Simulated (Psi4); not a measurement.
# C2HN (SMILES C#C[N]): UBOP/6-31+G(d) (sfX2C, density fitting, Cartesian functions)

What is the electrostatic solvation energy at fixed shape (ddCOSMO, n-heptane) of C2HN at UBOP/6-31+G* (sfX2C, density fitting, Cartesian functions)? 

The results are computed with Psi4 1.11.

4 further runs of the same task are left out: 2 that didn't finish, 2 set aside as unsound or not needed.

**1. The system as given**

The species is C2HN (4 atoms), meant as a triplet with charge 0. As SMILES, `C#C[N]`. The coordinates come from a GFN2-xTB relaxation.

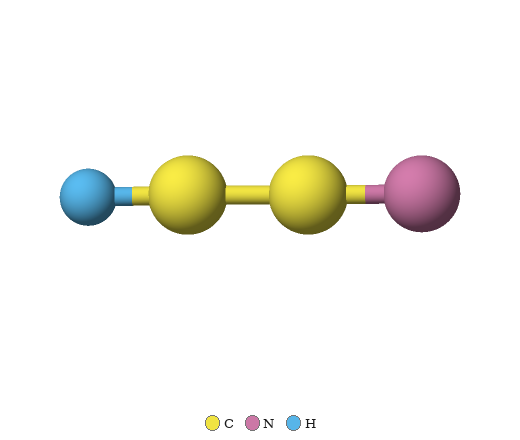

The structure, seen from a chosen angle (carbon yellow, nitrogen pink, hydrogen blue).

**2. The energy at UBOP/6-31+G(d) (sfX2C, density fitting, Cartesian functions)**

Contents of c2hn.dat:

```
memory 1600 MB

molecule molecule1 {
  0 3
  C     -0.74731109     0.89882933    -0.49936013
  C      0.67285588    -0.79298577     0.44569191
  N      2.02777062    -2.38116830     1.32175004
  H     -1.95331541     2.27532474    -1.26810072
  units au
  symmetry c1
}

set reference uks
set relativistic x2c

energy('bop/6-31+G*')
```

Run with:

```
$ psi4 c2hn.dat c2hn.out -n 1
```

c2hn.out (excerpt; [...] marks lines left out):

```text
[...]
  Running in c1 symmetry.
[...]
  Nuclear repulsion =   47.978613949756031
[...]
  Multiplicity = 3
[...]
  Nalpha       = 11
  Nbeta        = 9
[...]
    Number of basis functions: 59
[...]
    WARNING: The X2C and Dirac Hamiltonians have substatially different eigenvalues!
             This is probably caused by the recontraction of the basis set.
[...]
   @DF-UKS iter   1:  -131.20997986218259   -3.38193e-01   1.05232e-02 ADIIS/DIIS
[...]
   @DF-UKS iter  10:  -131.44046318393194   -2.41761e-09   2.53761e-07 DIIS
[...]
   @S^2 Observed:                2.023965430E+00
[...]
    Orbital Energies [Eh]
    ---------------------
    Alpha Occupied:
       1A    -14.078371     2A    -10.010353     3A     -9.991339
       4A     -0.856526     5A     -0.714181     6A     -0.527733
       7A     -0.363774     8A     -0.363771     9A     -0.348113
      10A     -0.230926    11A     -0.230907
    Alpha Virtual:
      12A     -0.005567    13A      0.021543    14A      0.028064
      15A      0.028123    16A      0.062171    17A      0.062218
      18A      0.068083    19A      0.099114    20A      0.099119
      21A      0.127872    22A      0.159899    23A      0.214470
      24A      0.214503    25A      0.215540    26A      0.253456
[...]
  @DF-UKS Final Energy:  -131.44046318393194
   => Energetics <=
    Nuclear Repulsion Energy =             47.9786139497560313
    One-Electron Energy =                -271.1026320656218331
    Two-Electron Energy =                 109.6412067183842964
    DFT Exchange-Correlation Energy =     -17.9576517864504517
    Empirical Dispersion Energy =           0.0000000000000000
    VV10 Nonlocal Energy =                  0.0000000000000000
    Total Energy =                       -131.4404631839319393
[...]
 Multipole Moments:
 ------------------------------------------------------------------------------------
     Multipole            Electronic (a.u.)      Nuclear  (a.u.)        Total (a.u.)
 ------------------------------------------------------------------------------------
 L = 1.  Multiply by 2.5417464519 to convert [e a0] to [Debye]
 Dipole X            :          0.5260742           -1.2958194           -0.7697453
 Dipole Y            :         -0.6155543            1.5099535            0.8943992
 Dipole Z            :          0.3450710           -0.8413917           -0.4963208
 Magnitude           :                                                    1.2801531
[...]
```

Wall time 2.8 s (1 thread of INTEL XEON PLATINUM 8581C at 2.10GHz (Emerald Rapids), shared host); peak memory 0.35 GiB.

**3. The energy at UBOP/6-31+G(d) (sfX2C, density fitting, Cartesian functions, ddCOSMO n-heptane)**

Contents of job.dat:

```
memory 1600 MB

molecule mol {
  0 3
  C     -0.395460     0.475640    -0.264250
  C      0.356060    -0.419630     0.235850
  N      1.073050    -1.260060     0.699440
  H     -1.033650     1.204050    -0.671050
  symmetry c1
}

set basis 6-31+G*
set reference uks
set relativistic x2c
set ddx true
set ddx_model cosmo
set ddx_solvent heptane
set ddx_radii_set uff

energy_value, wavefunction = energy('bop', return_wfn=True)
```

Run with:

```
$ psi4 job.dat job.out -n 1
```

job.out (excerpt; [...] marks lines left out):

```text
[...]
  Running in c1 symmetry.
[...]
  Nuclear repulsion =   47.978613917410698
[...]
  Multiplicity = 3
[...]
  Nalpha       = 11
  Nbeta        = 9
[...]
    Number of basis functions: 59
[...]
   @DF-UKS iter   1:  -131.21732659849727   -3.45301e-01   1.04307e-02 ADIIS/DIIS
[...]
   @DF-UKS iter   9:  -131.44289209246890   -8.14029e-08   9.86015e-07 DIIS
[...]
   @S^2 Observed:                2.023596449E+00
[...]
    Orbital Energies [Eh]
    ---------------------
    Alpha Occupied:
       1A    -14.078665     2A    -10.008919     3A     -9.991723
       4A     -0.856757     5A     -0.713276     6A     -0.523293
       7A     -0.363968     8A     -0.363965     9A     -0.351639
      10A     -0.230287    11A     -0.230267
    Alpha Virtual:
      12A      0.002883    13A      0.028511    14A      0.029336
      15A      0.030313    16A      0.063345    17A      0.063557
      18A      0.066050    19A      0.096090    20A      0.096782
      21A      0.124962    22A      0.188262    23A      0.205994
      24A      0.206610    25A      0.219237    26A      0.272926
[...]
  @DF-UKS Final Energy:  -131.44289209246890
   => Energetics <=
    Nuclear Repulsion Energy =             47.9786139174106978
    One-Electron Energy =                -271.1180997192910809
    Two-Electron Energy =                 109.6574556440852746
    DFT Exchange-Correlation Energy =     -17.9581425356024660
    Empirical Dispersion Energy =           0.0000000000000000
    VV10 Nonlocal Energy =                  0.0000000000000000
    DD Solvation Energy =                 -0.0027193990713260
    Total Energy =                       -131.4428920924688953
[...]
 Multipole Moments:
 ------------------------------------------------------------------------------------
     Multipole            Electronic (a.u.)      Nuclear  (a.u.)        Total (a.u.)
 ------------------------------------------------------------------------------------
 L = 1.  Multiply by 2.5417464519 to convert [e a0] to [Debye]
 Dipole X            :          0.4276524           -1.2958194           -0.8681670
 Dipole Y            :         -0.4999362            1.5099535            1.0100174
 Dipole Z            :          0.2808911           -0.8413917           -0.5605006
 Magnitude           :                                                    1.4449948
[...]
```

It took 4.5 s on 1 thread of INTEL XEON PLATINUM 8581C at 2.10GHz (Emerald Rapids), shared host; peak memory 0.36 GiB.

**4. Outcome**

At UBOP/6-31+G* (sfX2C, density fitting, Cartesian functions):

| quantity | value |
| --- | --- |
| gas phase: total energy | -131.44046 Eh |
| gas phase: dipole moment | 3.25 D |
| gas phase: HOMO energy (highest over α and β) | -6.28 eV |
| gas phase: LUMO energy (lowest over α and β) | -4.47 eV |
| gas phase: ⟨S²⟩ | 2.024 |
| ddCOSMO, n-heptane: total energy | -131.44289 Eh |
| ddCOSMO, n-heptane: dipole moment | 3.67 D |
| ddCOSMO, n-heptane: HOMO energy (highest over α and β) | -6.27 eV |
| ddCOSMO, n-heptane: LUMO energy (lowest over α and β) | -4.46 eV |
| ddCOSMO, n-heptane: solvent term in the energy | -7.1 kJ/mol |
| ddCOSMO, n-heptane: ⟨S²⟩ | 2.024 |
| energy change from gas to solvent at fixed shape | -0.066 eV |

What this shows: The solvent model (ddCOSMO, n-heptane) lowers the energy by 0.07 eV (−1.5 kcal/mol) at the same shape. It holds the electrostatic part alone, without cavity or dispersion terms.
